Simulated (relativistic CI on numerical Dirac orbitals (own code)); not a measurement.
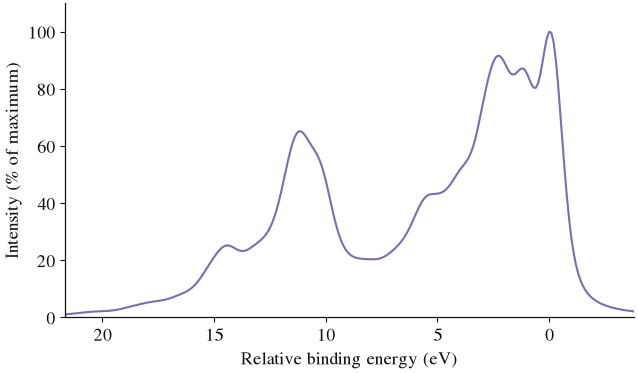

2p photoemission of nominal Cr²⁺ (d⁴) with U_dd = 6, U_pd = 7.5, 10Dq = 0.7 (ligand 1.3), V(eg) = 1.3, V(t2g) = −0.58 eV, final-state hopping scaled by 1. Charge-transfer multiplet model of a cubic metal–ligand cluster, up to 1 ligand hole (L), atomic integrals computed for Dirac–Coulomb–Breit ions and scaled by 0.9, 300 K, Voigt broadening (Lorentzian 0.6 eV, Gaussian 0.8 eV). Energies are counted from the highest peak in the lower part of the range.

Q: Estimate the charge-transfer energy Δ and the make-up of the ground state.

A: Δ = 9.7 eV, above U_dd, on the Mott–Hubbard side of the Zaanen–Sawatzky–Allen scheme. The ground state is 94 % d⁴ and 6 % d⁵L, with 4.06 d electrons and S = 2.00. The main maxima lie at 0.0 eV (100), 1.2 eV (87), 2.3 eV (92), 11.2 eV (65) and 14.4 eV (25), heights in % of the largest.
